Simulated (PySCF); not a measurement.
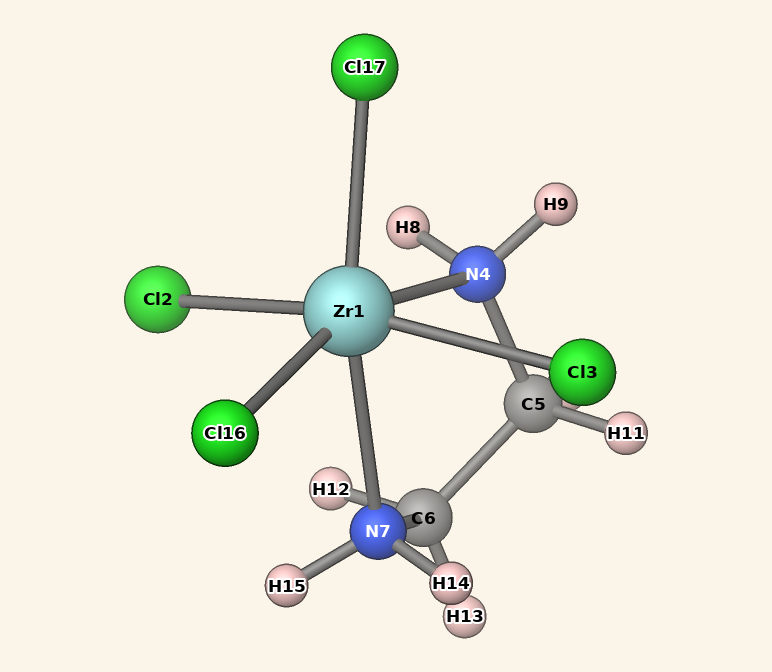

C6 lies behind N7. The molecule seen a little off the N7–C6 bond, N7 in front. Distant atoms are faded towards the background colour. The species is neutral and a spin singlet. The geometry was computed by an optimisation with PBE0-D3(BJ)/def2-SVP. No frequency run is at hand to confirm it as a minimum.

Q: What is the torsion angle Zr1–N7–C6–C5? The sign is positive where the front bond must turn clockwise to cover the back bond.

A: 41°, synclinal (gauche). The bonds about N7–C6 are staggered.

Timing: a run of the PBE0-D3(BJ)/def2-SVP geometry optimisation behind this (17 atoms in its input) needed 5.6 min of wall time on one thread of Arm Neoverse V2, with a peak memory of 1.1 GiB. The host was shared with other jobs.
